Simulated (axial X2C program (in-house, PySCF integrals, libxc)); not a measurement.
Relativistic diatomic calculation for PtCa

System: PtCa, single determinant with Ω = 0.
Method: HF, two-component X2C with atomic mean-field Coulomb and Gaunt terms, Pt dyall-cv3z, Ca dyall-cv3z (cores contracted) (axial X2C program (in-house, PySCF integrals, libxc)).

**Input file**
```
{"zs": [78, 20], "q": 0, "bas": ["dyall-cv3z", "dyall-cv3z"], "levels": ["PBE0", "HF", "LDA"], "cc": true, "r0": 2.94, "thr": -1.0, "nmax": 90, "npts": 10, "nst": 2, "ntry": 6}
```

The line is the task of a batch: nuclear charges, charge, bases, the levels to run, a first guess of the distance and further settings. This report covers HF with spin-orbit coupling. The log is that of the reference distance 2.298 Å.

The run was one of a batch that the task file lists, launched with:
```bash
python <driver script> task.json out
```

**Output**
```
two-component X2C + atomic mean field  HF
basis functions 283  fitting functions 1201  grid points 5802
iter        total energy     max residual
   1     -19091.271382217     1.10e+00
   2     -19091.321127692     1.99e-02
   3     -19091.323510886     3.40e-01
   4     -19091.332774806     4.76e-02
   5     -19091.333761868     3.39e-03
   6     -19091.334177827     1.00e-02
   7     -19091.334204956     3.22e-03
   8     -19091.334213867     1.45e-03
   9     -19091.334214867     7.55e-04
  10     -19091.334215132     9.48e-05
  11     -19091.334215195     2.32e-04
  12     -19091.334215212     5.98e-05
  13     -19091.334215216     1.89e-05
  14     -19091.334215216     1.66e-05
  15     -19091.334215217     3.94e-06
  16     -19091.334215217     1.39e-06
converged
one-electron -26892.83763434  Coulomb 7850.70786688  exact exchange -391.40930530  xc functional 0.00000000  nuclear repulsion 359.23257138  atomic mean-field constant -17.02771384
correlated 12  virtual 344  natural virtual 90  E(MP2) -0.449683321  MP2 remainder -0.024489134
iter   CCSD correlation   residual
   1     -0.360889417   2.75e-01
   2     -0.381670265   1.41e-01
   3     -0.386921118   5.43e-02
   4     -0.388075666   3.30e-02
   5     -0.388491575   1.38e-02
   6     -0.388744391   4.80e-03
   7     -0.388728079   1.64e-03
   8     -0.388717255   7.85e-04
   9     -0.388738954   4.82e-04
  10     -0.388728716   3.00e-04
  11     -0.388735612   1.41e-04
  12     -0.388731610   6.43e-05
  13     -0.388731572   3.34e-05
  14     -0.388731308   1.77e-05
  15     -0.388730960   1.03e-05
  16     -0.388730982   4.91e-06
  17     -0.388730956   2.34e-06
  18     -0.388730932   1.09e-06
  19     -0.388730949   6.26e-07
(T) -0.0283281572705295  T1 0.0883  D1 0.1975  max T2 0.087
```

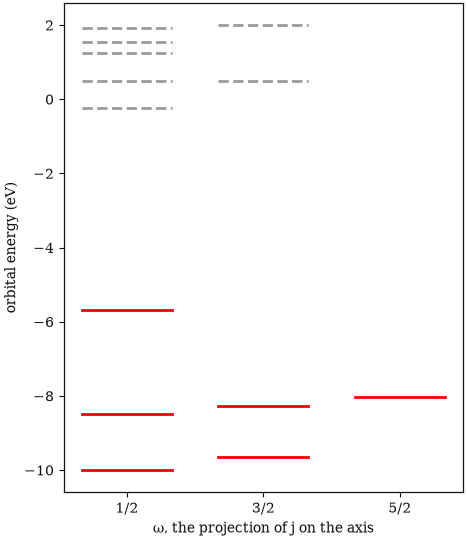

Fig. 1: Orbital energies near the frontier at 2.30 Å, filled (solid) and empty (dashed); the Kramers partners at −ω are degenerate and not drawn. The highest filled spinor (1/2; 53 % Ca s, 39 % Pt s) lies at −5.69 eV, the lowest empty one (1/2; 70 % Ca p, 14 % Ca s) at −0.24 eV.

**Outcome**

```tsv
quantity	value
outcome	not converged in a step after the SCF shown
hardware	1 thread of Arm Neoverse V1, 24 GiB of memory available, shared host
wall time	14 s
peak memory	0.84 GiB
```

**Diagnosis**

The SCF whose log is shown converged, but a later step did not. The run therefore gave no full result. Hartree–Fock lacks correlation, so it usually binds too weakly.
